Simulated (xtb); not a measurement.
## Run report: C2H2N2Si, geometry relaxation (part 1 of 3)

System: C2H2N2Si (Si(CN)2H2), SMILES [H][Si]([H])(C#N)C#N.
Method: GFN2-xTB (xtb 6.7.1).

The geometry comes from this level: GFN2-xTB.

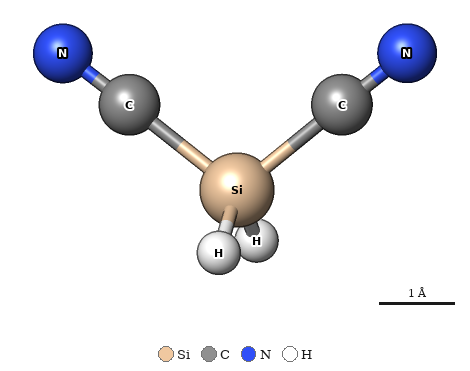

Fig. 1: The structure as given in the input (ball-and-stick view, seen at a tilt). Bond lengths as drawn: C–N 1.14 Å, C–Si 1.87 Å and H–Si 1.46 Å.

## The input (geom.xyz)
```
7
C2H2N2Si
Si    -0.523020     0.011740    -0.368690
C     -0.422170    -0.008860     1.496220
N     -0.377540    -0.020110     2.639890
C      1.265660    -0.012870    -0.902500
N      2.357580    -0.024740    -1.246050
H     -1.128600     1.270950    -0.796380
H     -1.171930    -1.216100    -0.822480
```

## File .CHRG
```
0
```

## File .UHF
```
0
```

Run on 1 thread of Arm Neoverse V2, 128 GiB of memory available, shared host.

Launch command:
```bash
xtb geom.xyz --ohess vtight > xtb.out 2> xtb.err
```

## The program's output
```
* xtb version 6.7.1
   ID    Z sym.   atoms
    1   14 Si     1
    2    6 C      2, 4
    3    7 N      3, 5
    4    1 H      6, 7

           -------------------------------------------------
          |                Calculation Setup                |
           -------------------------------------------------

          program call               : xtb geom.xyz --ohess vtight
          coordinate file            : geom.xyz
          omp threads                :                     1

           -------------------------------------------------
          |                 G F N 2 - x T B                 |
           -------------------------------------------------

      * Hamiltonian:
        H0-scaling (s, p, d)           1.850000    2.230000    2.230000
        zeta-weighting                 0.500000
      * Dispersion:
        s8                             2.700000
        a1                             0.520000
        a2                             5.000000
        s9                             5.000000
      * Repulsion:
        kExp                           1.500000    1.000000
        rExp                           1.000000
      * Coulomb:
        alpha                          2.000000
        third order                    shell-resolved
        anisotropic                    true
        a3                             3.000000
        a5                             4.000000
        cn-shift                       1.200000
        cn-exp                         4.000000
        max-rad                        5.000000

          ...................................................
          :                      SETUP                      :
          :.................................................:
          :  # basis functions                  28          :
          :  # atomic orbitals                  27          :
          :  # shells                           13          :
          :  # electrons                        24          :
          :  max. iterations                   250          :
          :  Hamiltonian                  GFN2-xTB          :
          :  restarted?                      false          :
          :  GBSA solvation                  false          :
          :  PC potential                    false          :
          :  electronic temp.          300.0000000     K    :
          :  accuracy                    1.0000000          :
          :  -> integral cutoff          0.2500000E+02      :
          :  -> integral neglect         0.1000000E-07      :
          :  -> SCF convergence          0.1000000E-05 Eh   :
          :  -> wf. convergence          0.1000000E-03 e    :
          :  Broyden damping             0.4000000          :
          :  net charge                          0          :
          :  unpaired electrons                  0          :
          ...................................................

 iter      E             dE          RMSdq      gap      omega  full diag
   1    -12.9030076 -0.129030E+02  0.990E+00    4.37       0.0  T
   2    -12.9180004 -0.149927E-01  0.661E+00    4.30       1.0  T
   3    -12.9592908 -0.412905E-01  0.427E+00    3.88       1.0  T
   4    -13.0130909 -0.538001E-01  0.137E+00    4.04       1.0  T
   5    -13.0157407 -0.264982E-02  0.767E-01    3.97       1.0  T
   6    -13.0160470 -0.306308E-03  0.146E-01    3.95       1.0  T
   7    -13.0161003 -0.532774E-04  0.617E-02    3.94       1.0  T
   8    -13.0161022 -0.188599E-05  0.186E-02    3.95       2.0  T
   9    -13.0161034 -0.125109E-05  0.917E-03    3.95       4.1  T
  10    -13.0161035 -0.624132E-07  0.345E-03    3.95      11.0  T
  11    -13.0161036 -0.773426E-07  0.638E-04    3.95      59.3  T
  12    -13.0161036 -0.349907E-10  0.329E-04    3.95     115.0  T

   *** convergence criteria satisfied after 12 iterations ***

         #    Occupation            Energy/Eh            Energy/eV
      -------------------------------------------------------------
         1        2.0000           -0.7733553             -21.0441
       ...           ...                  ...                  ...
         6        2.0000           -0.5063346             -13.7781
         7        2.0000           -0.5003643             -13.6156
         8        2.0000           -0.4987690             -13.5722
         9        2.0000           -0.4985673             -13.5667
        10        2.0000           -0.4700701             -12.7913
        11        2.0000           -0.4345726             -11.8253
        12        2.0000           -0.4265843             -11.6080 (HOMO)
        13                         -0.2815043              -7.6601 (LUMO)
        14                         -0.2813750              -7.6566
        15                         -0.2612654              -7.1094
        16                         -0.2554659              -6.9516
        17                         -0.2062728              -5.6130
       ...                                ...                  ...
        27                          1.0790061              29.3612
      -------------------------------------------------------------
                  HL-Gap            0.1450800 Eh            3.9478 eV
             Fermi-level           -0.3540443 Eh           -9.6340 eV

 SCC (total)                   0 d,  0 h,  0 min,  0.003 sec
 SCC setup                      ...        0 min,  0.000 sec (  1.653%)
 Dispersion                     ...        0 min,  0.000 sec (  0.893%)
 classical contributions        ...        0 min,  0.000 sec (  0.127%)
 integral evaluation            ...        0 min,  0.000 sec ( 14.491%)
 iterations                     ...        0 min,  0.002 sec ( 59.092%)
 molecular gradient             ...        0 min,  0.001 sec ( 22.055%)
 printout                       ...        0 min,  0.000 sec (  1.402%)

         :::::::::::::::::::::::::::::::::::::::::::::::::::::
         ::                     SUMMARY                     ::
         :::::::::::::::::::::::::::::::::::::::::::::::::::::
         :: total energy             -12.763004653481 Eh    ::
         :: gradient norm              0.000883785493 Eh/a0 ::
         :: HOMO-LUMO gap              3.947828976687 eV    ::
         ::.................................................::
         :: SCC energy               -13.016100154980 Eh    ::
         :: -> isotropic ES            0.025503901997 Eh    ::
         :: -> anisotropic ES          0.000195059695 Eh    ::
         :: -> anisotropic XC          0.035856945861 Eh    ::
         :: -> dispersion             -0.004146430184 Eh    ::
         :: repulsion energy           0.253095501499 Eh    ::
         :: add. restraining           0.000000000000 Eh    ::
         :: total charge               0.000000000000 e     ::
         :::::::::::::::::::::::::::::::::::::::::::::::::::::

      -----------------------------------------------------------
     |                   =====================                   |
     |                        A N C O P T                        |
     |                   =====================                   |
     |               Approximate Normal Coordinate               |
     |                Rational Function Optimizer                |
      -----------------------------------------------------------

          ...................................................
          :                      SETUP                      :
          :.................................................:
          :   optimization level         verytight          :
          :   max. optcycles                   200          :
          :   ANC micro-cycles                  20          :
          :   degrees of freedom                15          :
          :.................................................:
          :   RF solver                   davidson          :
          :   write xtbopt.log                true          :
          :   linear?                        false          :
          :   energy convergence         0.1000000E-06 Eh   :
          :   grad. convergence          0.2000000E-03 Eh/α :
          :   maximum RF displ.          1.0000000          :
          :   Hlow (freq-cutoff)         0.1000000E-01      :
          :   Hmax (freq-cutoff)         5.0000000          :
          :   S6 in model hess.         20.0000000          :
          ...................................................

generating ANC from exact Hessian ...
Using Lindh-Hessian (1995)
 Shifting diagonal of input Hessian by    1.0130958604625649E-002
 Lowest  eigenvalues of input Hessian
    0.010000    0.010039    0.000000    0.000000    0.000000    0.000000
    0.000000    0.000000    0.016014    0.029636    0.030797    0.035029
    0.036678    0.201855    0.220506    0.239906    0.546913    0.607594
 Highest eigenvalues
    0.239906    0.546913    0.607594    0.636502    2.365943    2.379746

........................................................................
.............................. CYCLE    1 ..............................
........................................................................

 iter      E             dE          RMSdq      gap      omega  full diag
   1    -13.0161036 -0.130161E+02  0.706E-05    3.95       0.0  T
   2    -13.0161036 -0.508038E-11  0.378E-05    3.95     999.6  T
   3    -13.0161036 -0.627232E-11  0.227E-05    3.95    1668.6  T
     SCC iter.                  ...        0 min,  0.001 sec
     gradient                   ...        0 min,  0.001 sec
 * total energy  :   -12.7630047 Eh     change       -0.6942855E-09 Eh
   gradient norm :     0.0008838 Eh/α   predicted     0.0000000E+00 (-100.00%)
   displ. norm   :     0.0154715 α      lambda       -0.1991113E-05
   maximum displ.:     0.0142879 α      in ANC's #2, #1, #7, ...

........................................................................
.............................. CYCLE    2 ..............................
........................................................................

 iter      E             dE          RMSdq      gap      omega  full diag
   1    -13.0159689 -0.130160E+02  0.659E-02    3.95       0.0  T
   2    -13.0159693 -0.412115E-06  0.372E-02    3.95       1.0  T
   3    -13.0159694 -0.134029E-06  0.375E-03    3.95      10.1  T
   4    -13.0159694  0.345200E-08  0.285E-03    3.95      13.3  T
   5    -13.0159695 -0.240074E-07  0.116E-03    3.95      32.5  T
   6    -13.0159695 -0.371627E-08  0.333E-04    3.95     113.4  T
   7    -13.0159695  0.185844E-09  0.238E-04    3.95     158.6  T
     SCC iter.                  ...        0 min,  0.001 sec
     gradient                   ...        0 min,  0.001 sec
 * total energy  :   -12.7630031 Eh     change        0.1554298E-05 Eh
   gradient norm :     0.0006979 Eh/α   predicted    -0.9938973E-06 (-163.95%)
   displ. norm   :     0.0113243 α      lambda       -0.3465063E-05
   maximum displ.:     0.0093679 α      in ANC's #2, #1, #7, ...

........................................................................
.............................. CYCLE    3 ..............................
........................................................................

 iter      E             dE          RMSdq      gap      omega  full diag
   1    -13.0160307 -0.130160E+02  0.537E-02    3.95       0.0  T
   2    -13.0160309 -0.222442E-06  0.310E-02    3.95       1.2  T
   3    -13.0160310 -0.828691E-07  0.329E-03    3.95      11.5  T
   4    -13.0160309  0.248821E-07  0.234E-03    3.95      16.1  T
   5    -13.0160310 -0.294821E-07  0.472E-04    3.95      80.0  T
   6    -13.0160310 -0.676881E-10  0.214E-04    3.95     176.5  T
     SCC iter.                  ...        0 min,  0.001 sec
     gradient                   ...        0 min,  0.001 sec
 * total energy  :   -12.7630053 Eh     change       -0.2210693E-05 Eh
   gradient norm :     0.0005815 Eh/α   predicted    -0.1733584E-05 ( -21.58%)
   displ. norm   :     0.0021883 α      lambda       -0.3610098E-06
   maximum displ.:     0.0008901 α      in ANC's #7, #1, #5, ...

........................................................................
.............................. CYCLE    4 ..............................
........................................................................

 iter      E             dE          RMSdq      gap      omega  full diag
   1    -13.0161376 -0.130161E+02  0.909E-03    3.95       0.0  T
   2    -13.0161376 -0.689092E-08  0.562E-03    3.95       6.7  T
   3    -13.0161376  0.411096E-08  0.134E-03    3.95      28.2  T
   4    -13.0161376 -0.331777E-08  0.968E-04    3.95      39.0  T
   5    -13.0161376 -0.300773E-08  0.358E-04    3.95     105.6  T
     SCC iter.                  ...        0 min,  0.001 sec
     gradient                   ...        0 min,  0.001 sec
 * total energy  :   -12.7630054 Eh     change       -0.1274741E-06 Eh
   gradient norm :     0.0004786 Eh/α   predicted    -0.1808014E-06 (  41.83%)
   displ. norm   :     0.0016842 α      lambda       -0.1005471E-06
   maximum displ.:     0.0011276 α      in ANC's #1, #2, #5, ...

........................................................................
.............................. CYCLE    5 ..............................
........................................................................

 iter      E             dE          RMSdq      gap      omega  full diag
   1    -13.0160589 -0.130161E+02  0.717E-03    3.95       0.0  T
   2    -13.0160589 -0.457064E-08  0.416E-03    3.95       9.1  T
   3    -13.0160589  0.203607E-08  0.938E-04    3.95      40.3  T
   4    -13.0160589 -0.355554E-08  0.508E-04    3.95      74.4  T
     SCC iter.                  ...        0 min,  0.000 sec
     gradient                   ...        0 min,  0.001 sec
 * total energy  :   -12.7630055 Eh     change       -0.5302449E-07 Eh
   gradient norm :     0.0000694 Eh/α   predicted    -0.5054142E-07 (  -4.68%)
   displ. norm   :     0.0027696 α      lambda       -0.7609556E-07
   maximum displ.:     0.0024611 α      in ANC's #1, #4, #3, ...

   *** GEOMETRY OPTIMIZATION CONVERGED AFTER 5 ITERATIONS ***

------------------------------------------------------------------------
 total energy gain   :        -0.0000008 Eh       -0.0005 kcal/mol
 total RMSD          :         0.0023955 a0        0.0013 Å
 total power (kW/mol):        -0.0004398 (step)   -0.2215 (real)
------------------------------------------------------------------------

 ANCopt (total)                0 d,  0 h,  0 min,  0.010 sec
 optimizer setup                ...        0 min,  0.000 sec (  0.469%)
 model hessian                  ...        0 min,  0.000 sec (  1.088%)
 ANC generation                 ...        0 min,  0.000 sec (  0.538%)
 coordinate transformation      ...        0 min,  0.000 sec (  0.185%)
 single point calculation       ...        0 min,  0.009 sec ( 92.772%)
 optimization log               ...        0 min,  0.000 sec (  1.706%)
 hessian update                 ...        0 min,  0.000 sec (  0.123%)
 rational function              ...        0 min,  0.000 sec (  2.032%)

================
 final structure:
================
7
 xtb: 6.7.1 (unknown-commit)
Si          -0.52344521526898        0.01247550504102       -0.36844334314173
C           -0.42217750545712       -0.00799103731396        1.49615803176201
N           -0.37835248626821       -0.02118461412813        2.63999276542472
C            1.26587365521709       -0.01178483115484       -0.90233450975076
N            2.35738029420566       -0.02626666251020       -1.24705925331406
H           -1.12899867728762        1.27078356603740       -0.79644606366979
H           -1.17030006514082       -1.21602192597131       -0.82185762731038

 Bond Distances (Angstroems)
 ---------------------------
Si1-C2=1.8675        Si1-C4=1.8674        Si1-H6=1.4606        Si1-H7=1.4606        C2-Si1=1.8675        C2-N3=1.1448
N3-C2=1.1448         C4-Si1=1.8674        C4-N5=1.1447         N5-C4=1.1447         H6-Si1=1.4606        H7-Si1=1.4606
 N  C  Rav=1.1447 sigma=0.0000  Rmin=1.1447  Rmax=1.1448     2
 Si H  Rav=1.4606 sigma=0.0000  Rmin=1.4606  Rmax=1.4606     2
 Si C  Rav=1.8674 sigma=0.0000  Rmin=1.8674  Rmax=1.8675     2

 selected bond angles (degree)
 --------------------
C4-Si1-C2=103.49               H6-Si1-C2=108.94               H6-Si1-C4=108.95               H7-Si1-C2=108.95
H7-Si1-C4=108.95               H7-Si1-H6=116.75               N3-C2-Si1=179.08               N5-C4-Si1=179.09

 selected dihedral angles (degree)
 ---------------------------------
N3-C2-Si1-C4=182.95           N3-C2-Si1-H6= 67.14           N3-C2-Si1-H7=298.76           N5-C4-Si1-C2=180.39
N5-C4-Si1-H6=296.19           N5-C4-Si1-H7= 64.58
           -------------------------------------------------
          |                Final Singlepoint                |
           -------------------------------------------------
```

Cost: the xtb run behind this (7 atoms in its input) took 0.12 s on one thread of Arm Neoverse V2. The machine was shared, so the time is rough.
